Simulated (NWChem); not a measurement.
Run report: BH3O, single-point calculation (part 1 of 2)

BH3O, computed with SVWN5/3-21G, RKS (NWChem 7.3.0).

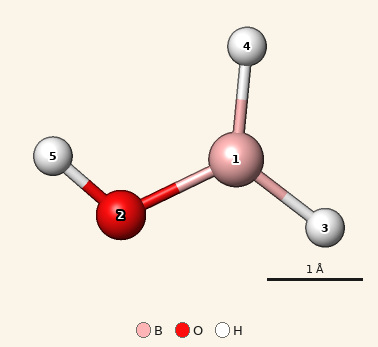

Fig. 1: The structure as given in the input (ball-and-stick view, seen on its broad side; atoms are numbered from 1 in the order of the input).

## The input
```
start struct
title "BH3O energy"
memory 2200 mb
charge 0
geometry noautosym nocenter noautoz
   B       -0.598010      -1.673550       4.917030
   O        0.054920      -1.987610       3.780620
   H       -1.483270      -2.405690       5.250520
   H       -0.290890      -0.699990       5.551050
   H        0.755360      -1.369090       3.557610
   bqC      1.082990     0.374540    -0.103610
   bqSn    -0.930910    -0.321960     0.089090
   bqH      1.288990     0.634840    -1.141810
   bqH      1.777790    -0.404060     0.210990
   bqH      1.233090     1.256340     0.519290
   bqH     -2.023510     0.893940    -0.410510
   bqH     -1.168210    -1.709260    -0.880810
   bqH     -1.260210    -0.724360     1.717390
end
basis "ao basis" spherical bse
   B library 3-21G
   O library 3-21G
   H library 3-21G
   bqC library C 3-21G
   bqSn library Sn 3-21G
   bqH library H 3-21G
end
dft
   xc slater vwn_5
   grid fine
   convergence energy 1e-08
   maxiter 100
   mulliken
   noprint "final vectors analysis"
end
task dft energy
```

Launched with:
```bash
nwchem struct.nw > struct.out
```

## Log
```
Northwest Computational Chemistry Package (NWChem) 7.3.0
             --------------------------------------------------------

           Job information
           ---------------

    nwchem branch   = 7.3.0
    use scalapack   = T
    input           = struct.nw
    prefix          = struct.
    data base       = ./struct.db
    status          = startup
    nproc           =        1

           Memory information
           ------------------

    heap     =     72089594 doubles =      550.0 Mbytes
    stack    =     72089599 doubles =      550.0 Mbytes
    global   =    144179200 doubles =     1100.0 Mbytes (distinct from heap & stack)
    total    =    288358393 doubles =     2200.0 Mbytes
    verify   = yes
    hardfail = no

           Directory information
           ---------------------

  0 permanent = .
  0 scratch   = .

                                NWChem Input Module
                                -------------------

                                    BH3O energy
                                    -----------

 Scaling coordinates for geometry "geometry" by  1.889725989
 (inverse scale =  0.529177249)

                             Geometry "geometry" -> ""
                             -------------------------

 Output coordinates in angstroms (scale by  1.889725989 to convert to a.u.)

  No.       Tag          Charge          X              Y              Z
 ---- ---------------- ---------- -------------- -------------- --------------
    1 B                    5.0000    -0.59801000    -1.67355000     4.91703000
    2 O                    8.0000     0.05492000    -1.98761000     3.78062000
    3 H                    1.0000    -1.48327000    -2.40569000     5.25052000
    4 H                    1.0000    -0.29089000    -0.69999000     5.55105000
    5 H                    1.0000     0.75536000    -1.36909000     3.55761000
    6 bqC                  0.0000     1.08299000     0.37454000    -0.10361000
    7 bqSn                 0.0000    -0.93091000    -0.32196000     0.08909000
    8 bqH                  0.0000     1.28899000     0.63484000    -1.14181000
    9 bqH                  0.0000     1.77779000    -0.40406000     0.21099000
   10 bqH                  0.0000     1.23309000     1.25634000     0.51929000
   11 bqH                  0.0000    -2.02351000     0.89394000    -0.41051000
   12 bqH                  0.0000    -1.16821000    -1.70926000    -0.88081000
   13 bqH                  0.0000    -1.26021000    -0.72436000     1.71739000

      Atomic Mass
      -----------

      B                 11.009310
      O                 15.994910
      H                  1.007825

 Effective nuclear repulsion energy (a.u.)      30.4047073646

            Nuclear Dipole moment (a.u.)
            ----------------------------
        X                 Y               Z
 ---------------- ---------------- ----------------
    -6.7453580190   -54.3171499802   130.7487994444

            XYZ format geometry
            -------------------
    13
 geometry
 B                    -0.59801000    -1.67355000     4.91703000
 O                     0.05492000    -1.98761000     3.78062000
 H                    -1.48327000    -2.40569000     5.25052000
 H                    -0.29089000    -0.69999000     5.55105000
 H                     0.75536000    -1.36909000     3.55761000
 bqC                   1.08299000     0.37454000    -0.10361000
 bqSn                 -0.93091000    -0.32196000     0.08909000
 bqH                   1.28899000     0.63484000    -1.14181000
 bqH                   1.77779000    -0.40406000     0.21099000
 bqH                   1.23309000     1.25634000     0.51929000
 bqH                  -2.02351000     0.89394000    -0.41051000
 bqH                  -1.16821000    -1.70926000    -0.88081000
 bqH                  -1.26021000    -0.72436000     1.71739000

 ==============================================================================
                                internuclear distances
 ------------------------------------------------------------------------------
       center one      |      center two      | atomic units |  angstroms
 ------------------------------------------------------------------------------
    2 O                |   1 B                |     2.54684  |     1.34773
    3 H                |   1 B                |     2.26052  |     1.19621
    4 H                |   1 B                |     2.27092  |     1.20172
    5 H                |   2 O                |     1.81543  |     0.96069
    7 bqSn             |   6 bqC              |     4.04332  |     2.13964
    8 bqH              |   6 bqC              |     2.05976  |     1.08998
    8 bqH              |   7 bqSn             |     5.12619  |     2.71266
    9 bqH              |   6 bqC              |     2.05966  |     1.08993
    9 bqH              |   7 bqSn             |     5.12623  |     2.71268
    9 bqH              |   8 bqH              |     3.35303  |     1.77435
   10 bqH              |   6 bqC              |     2.05981  |     1.09000
   10 bqH              |   7 bqSn             |     5.12635  |     2.71275
   10 bqH              |   8 bqH              |     3.35321  |     1.77444
   10 bqH              |   9 bqH              |     3.35323  |     1.77445
   11 bqH              |   6 bqC              |     5.98011  |     3.16454
   11 bqH              |   7 bqSn             |     3.23015  |     1.70932
   11 bqH              |   8 bqH              |     6.42912  |     3.40214
   11 bqH              |   9 bqH              |     7.68097  |     4.06460
   11 bqH              |  10 bqH              |     6.43654  |     3.40607
   12 bqH              |   6 bqC              |     5.98007  |     3.16452
   12 bqH              |   7 bqSn             |     3.23006  |     1.70927
   12 bqH              |   8 bqH              |     6.43638  |     3.40599
   12 bqH              |   9 bqH              |     6.42909  |     3.40213
   12 bqH              |  10 bqH              |     7.68106  |     4.06464
   12 bqH              |  11 bqH              |     5.25377  |     2.78017
   13 bqH              |   2 O                |     5.20354  |     2.75360
   13 bqH              |   6 bqC              |     5.98008  |     3.16452
   13 bqH              |   7 bqSn             |     3.23012  |     1.70931
   13 bqH              |   8 bqH              |     7.68096  |     4.06459
   13 bqH              |   9 bqH              |     6.43653  |     3.40606
   13 bqH              |  10 bqH              |     6.42928  |     3.40223
   13 bqH              |  11 bqH              |     5.25381  |     2.78019
   13 bqH              |  12 bqH              |     5.25369  |     2.78013
 ------------------------------------------------------------------------------
                         number of included internuclear distances:         33
 ==============================================================================

 ==============================================================================
                                 internuclear angles
 ------------------------------------------------------------------------------
        center 1       |       center 2       |       center 3       |  degrees
 ------------------------------------------------------------------------------
    2 O                |   1 B                |   3 H                |   116.81
    2 O                |   1 B                |   4 H                |   120.65
    3 H                |   1 B                |   4 H                |   122.54
    1 B                |   2 O                |   5 H                |   113.51
    1 B                |   2 O                |  13 bqH              |   107.07
    5 H                |   2 O                |  13 bqH              |    83.05
    7 bqSn             |   6 bqC              |   8 bqH              |   109.96
    7 bqSn             |   6 bqC              |   9 bqH              |   109.97
    7 bqSn             |   6 bqC              |  10 bqH              |   109.97
    6 bqC              |   7 bqSn             |  11 bqH              |   110.11
    6 bqC              |   7 bqSn             |  12 bqH              |   110.11
    6 bqC              |   7 bqSn             |  13 bqH              |   110.11
    8 bqH              |   6 bqC              |   9 bqH              |   108.97
    8 bqH              |   6 bqC              |  10 bqH              |   108.97
    8 bqH              |   6 bqC              |  11 bqH              |    93.09
    8 bqH              |   6 bqC              |  12 bqH              |    93.31
    8 bqH              |   6 bqC              |  13 bqH              |   140.44
    9 bqH              |   6 bqC              |  10 bqH              |   108.98
    9 bqH              |   6 bqC              |  11 bqH              |   140.45
    9 bqH              |   6 bqC              |  12 bqH              |    93.09
    9 bqH              |   6 bqC              |  13 bqH              |    93.32
   10 bqH              |   6 bqC              |  11 bqH              |    93.31
   10 bqH              |   6 bqC              |  12 bqH              |   140.45
   10 bqH              |   6 bqC              |  13 bqH              |    93.10
    6 bqC              |  12 bqH              |  11 bqH              |    63.94
    6 bqC              |  13 bqH              |  11 bqH              |    63.94
    6 bqC              |  12 bqH              |  13 bqH              |    63.94
    7 bqSn             |   6 bqC              |   8 bqH              |   109.96
    7 bqSn             |   6 bqC              |   9 bqH              |   109.97
    7 bqSn             |   6 bqC              |  10 bqH              |   109.97
    6 bqC              |   7 bqSn             |  11 bqH              |   110.11
    6 bqC              |   7 bqSn             |  12 bqH              |   110.11
    6 bqC              |   7 bqSn             |  13 bqH              |   110.11
    7 bqSn             |   8 bqH              |   9 bqH              |    70.91
    7 bqSn             |   8 bqH              |  10 bqH              |    70.91
    8 bqH              |   7 bqSn             |  11 bqH              |    98.02
    8 bqH              |   7 bqSn             |  12 bqH              |    98.19
    8 bqH              |   7 bqSn             |  13 bqH              |   132.29
    7 bqSn             |   9 bqH              |  10 bqH              |    70.91
    9 bqH              |   7 bqSn             |  11 bqH              |   132.29
    9 bqH              |   7 bqSn             |  12 bqH              |    98.02
    9 bqH              |   7 bqSn             |  13 bqH              |    98.19
   10 bqH              |   7 bqSn             |  11 bqH              |    98.19
   10 bqH              |   7 bqSn             |  12 bqH              |   132.29
   10 bqH              |   7 bqSn             |  13 bqH              |    98.02
   11 bqH              |   7 bqSn             |  12 bqH              |   108.83
   11 bqH              |   7 bqSn             |  13 bqH              |   108.83
   12 bqH              |   7 bqSn             |  13 bqH              |   108.83
    8 bqH              |   6 bqC              |   7 bqSn             |   109.96
    8 bqH              |   6 bqC              |   9 bqH              |   108.97
    8 bqH              |   6 bqC              |  10 bqH              |   108.97
    8 bqH              |   6 bqC              |  11 bqH              |    93.09
    8 bqH              |   6 bqC              |  12 bqH              |    93.31
    8 bqH              |   6 bqC              |  13 bqH              |   140.44
    7 bqSn             |   8 bqH              |   9 bqH              |    70.91
    7 bqSn             |   8 bqH              |  10 bqH              |    70.91
    8 bqH              |   7 bqSn             |  11 bqH              |    98.02
    8 bqH              |   7 bqSn             |  12 bqH              |    98.19
    8 bqH              |   7 bqSn             |  13 bqH              |   132.29
    9 bqH              |   8 bqH              |  10 bqH              |    60.00
    9 bqH              |   8 bqH              |  11 bqH              |    98.56
    8 bqH              |   9 bqH              |  12 bqH              |    75.01
    8 bqH              |   9 bqH              |  13 bqH              |    98.43
   10 bqH              |   8 bqH              |  11 bqH              |    75.01
   10 bqH              |   8 bqH              |  12 bqH              |    98.43
    8 bqH              |  10 bqH              |  13 bqH              |    98.56
    8 bqH              |  11 bqH              |  12 bqH              |    65.97
    8 bqH              |  11 bqH              |  13 bqH              |    81.54
    8 bqH              |  12 bqH              |  13 bqH              |    81.47
    9 bqH              |   6 bqC              |   7 bqSn             |   109.97
    9 bqH              |   6 bqC              |   8 bqH              |   108.97
    9 bqH              |   6 bqC              |  10 bqH              |   108.98
    9 bqH              |   6 bqC              |  11 bqH              |   140.45
    9 bqH              |   6 bqC              |  12 bqH              |    93.09
    9 bqH              |   6 bqC              |  13 bqH              |    93.32
    9 bqH              |   8 bqH              |   7 bqSn             |    70.91
    7 bqSn             |   9 bqH              |  10 bqH              |    70.91
    9 bqH              |   7 bqSn             |  11 bqH              |   132.29
    9 bqH              |   7 bqSn             |  12 bqH              |    98.02
    9 bqH              |   7 bqSn             |  13 bqH              |    98.19
    9 bqH              |   8 bqH              |  10 bqH              |    60.00
    9 bqH              |   8 bqH              |  11 bqH              |    98.56
    8 bqH              |   9 bqH              |  12 bqH              |    75.01
    8 bqH              |   9 bqH              |  13 bqH              |    98.43
    9 bqH              |  10 bqH              |  11 bqH              |    98.42
   10 bqH              |   9 bqH              |  12 bqH              |    98.56
    9 bqH              |  10 bqH              |  13 bqH              |    75.01
    9 bqH              |  12 bqH              |  11 bqH              |    81.54
    9 bqH              |  13 bqH              |  11 bqH              |    81.47
    9 bqH              |  12 bqH              |  13 bqH              |    65.97
   10 bqH              |   6 bqC              |   7 bqSn             |   109.97
   10 bqH              |   6 bqC              |   8 bqH              |   108.97
   10 bqH              |   6 bqC              |   9 bqH              |   108.98
   10 bqH              |   6 bqC              |  11 bqH              |    93.31
   10 bqH              |   6 bqC              |  12 bqH              |   140.45
   10 bqH              |   6 bqC              |  13 bqH              |    93.10
   10 bqH              |   8 bqH              |   7 bqSn             |    70.91
   10 bqH              |   9 bqH              |   7 bqSn             |    70.91
   10 bqH              |   7 bqSn             |  11 bqH              |    98.19
   10 bqH              |   7 bqSn             |  12 bqH              |   132.29
   10 bqH              |   7 bqSn             |  13 bqH              |    98.02
   10 bqH              |   8 bqH              |   9 bqH              |    60.00
   10 bqH              |   8 bqH              |  11 bqH              |    75.01
   10 bqH              |   8 bqH              |  12 bqH              |    98.43
    8 bqH              |  10 bqH              |  13 bqH              |    98.56
    9 bqH              |  10 bqH              |  11 bqH              |    98.42
   10 bqH              |   9 bqH              |  12 bqH              |    98.56
    9 bqH              |  10 bqH              |  13 bqH              |    75.01
   10 bqH              |  11 bqH              |  12 bqH              |    81.47
   10 bqH              |  13 bqH              |  11 bqH              |    65.97
```

Time and hardware: the NWChem run behind this (5 atoms in its input) needed 11 s (wall time) on one thread of Intel Xeon Platinum 8259CL (Skylake/Cascade Lake). The host was shared, so the time is rough.
